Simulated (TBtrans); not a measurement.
# Electron transmission: CO in line between two Cr chains

The transmission of CO in line between two Cr chains, at zero bias (PBE in SIESTA and TBtrans, DZP basis). The grey steps count the channels that the perfect lead has open at each energy, the most that could pass. The atoms stand where they were built, without relaxation.

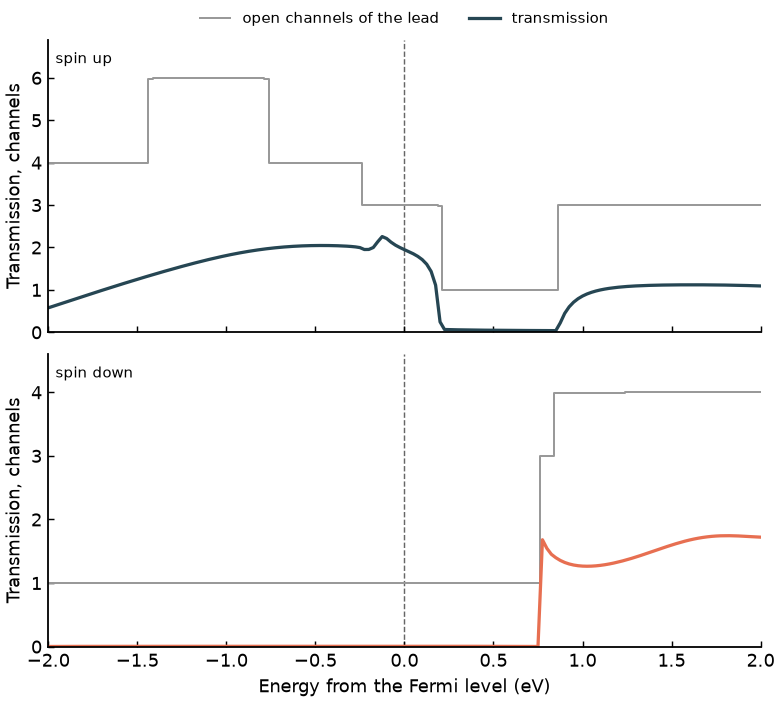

At the Fermi level 1.95 of three spin-up and 0.00676 of one spin-down channel get through, together 0.978 G₀ (G₀ = 2e²/h, both spins of one channel). The leads are straight, evenly spaced chains, which a free chain of such atoms needn't be.

Unless a measurement is named, the values are calculated.

Measured cost: 5.1 s on 4 MPI ranks of Arm Neoverse V2, shared host (TBtrans, transmission, PBE, spin-polarised, Cr12CO, 14 atoms, k-mesh 1×1×2, basis DZP, transverse mesh 1×1). The earlier runs whose files it reads are not counted.
